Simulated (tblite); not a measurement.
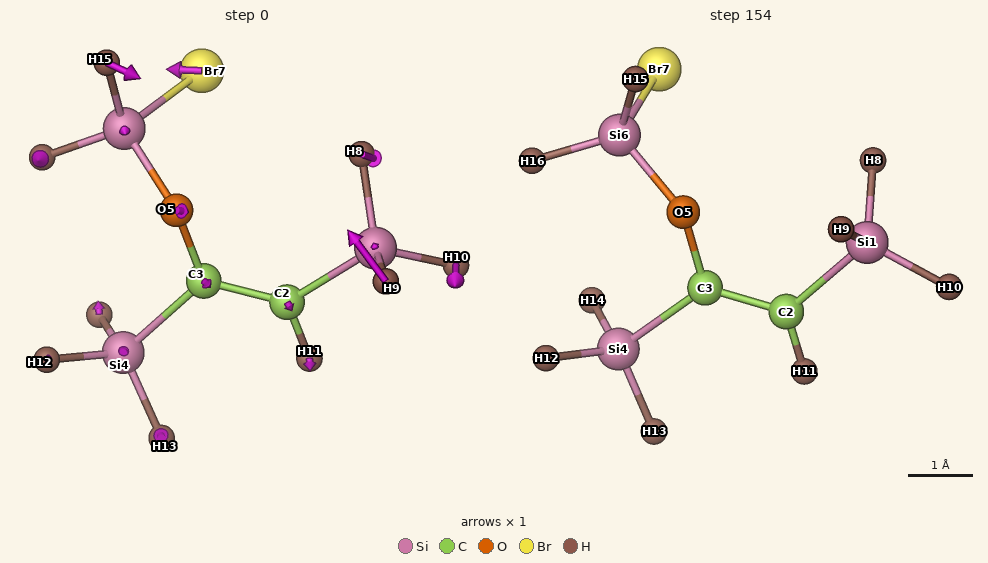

The structure of C$_{2}$H$_{9}$BrOSi$_{3}$ before (left) and after (right) a relaxation, at one scale. The purple arrows give the displacements, at their true length.

A ball-and-stick model, seen at a tilt.

Method: GFN2-xTB geometry optimisation, gas phase in tblite. 

Question: Describe what moved and what it gained.

Answer: The largest move after the best rigid fit is that of H9, 1.02 Å. Largest moves by element: H 1.02 Å, Br 0.59 Å, O 0.31 Å, C 0.18 Å, Si 0.16 Å. Some distances before and after: O5–Si6 1.666 → 1.601 Å, Si1–C2 1.822 → 1.883 Å, Si6–H15 1.489 → 1.445 Å, C3–O5 1.403 → 1.372 Å. Among the angles between lasting bonds that change: C3–O5–Si6 123.2° → 136.6°, Si1–C2–H11 110.6° → 121.1°, H15–Si6–H16 109.0° → 118.1°. Among other motions, groups turn about Si1–C2 by about 30°, C3–O5 by about 25°. After 154 geometry steps the energy has fallen by 8.42 kcal/mol. The run took 2.6 s on 1 thread of Arm Neoverse N1, with other jobs on the host.
